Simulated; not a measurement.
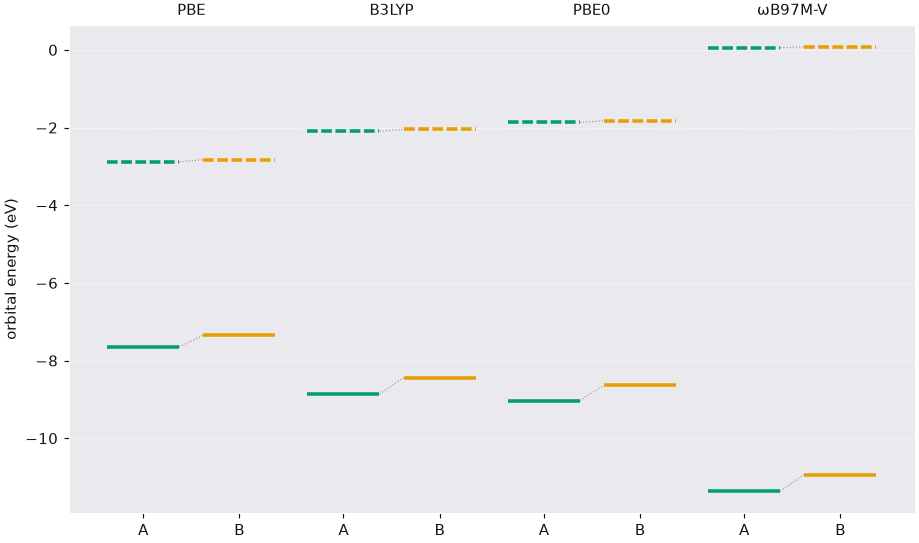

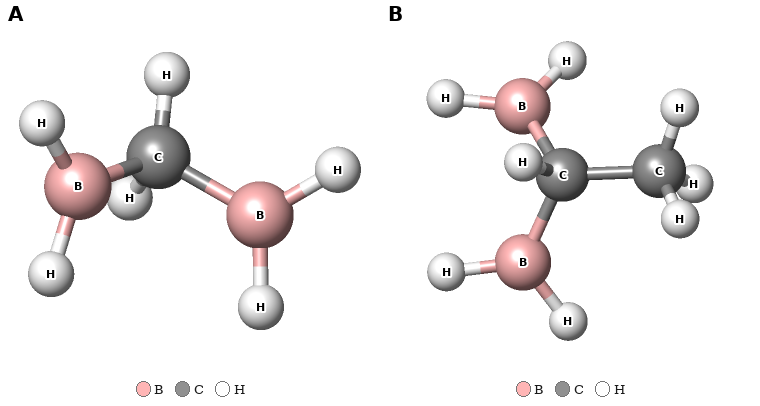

One change: A, CH₆B₂ (SMILES BCB), becomes B, C₂H₈B₂ (SMILES BC(B)C). H on C is replaced by CH₃. HOMO (solid) and LUMO (dashed) computed in def2-TZVPP at PBE0-D4/def2-TZVP geometries, both minima by their frequencies, gas phase. Empty levels above zero depend strongly on the basis.

Question: What does the change do to HOMO and LUMO?

Answer: PBE: the HOMO rises by 0.30 eV, the LUMO rises by 0.06 eV, and the separation goes from 4.76 to 4.52 eV. B3LYP: the HOMO rises by 0.42 eV, the LUMO rises by 0.05 eV, and the separation goes from 6.77 to 6.39 eV. PBE0: the HOMO rises by 0.39 eV, the LUMO rises by 0.05 eV, and the separation goes from 7.16 to 6.81 eV. ωB97M-V: the HOMO rises by 0.43 eV, the LUMO rises by 0.02 eV, and the separation goes from 11.42 to 11.01 eV.

Question: Do the functionals agree on the effect?

Answer: They agree on the direction for both levels; the HOMO shift lies between 0.30 and 0.43 eV and the LUMO shift between 0.02 and 0.06 eV, while the separations themselves differ by up to 6.7 eV between functionals.
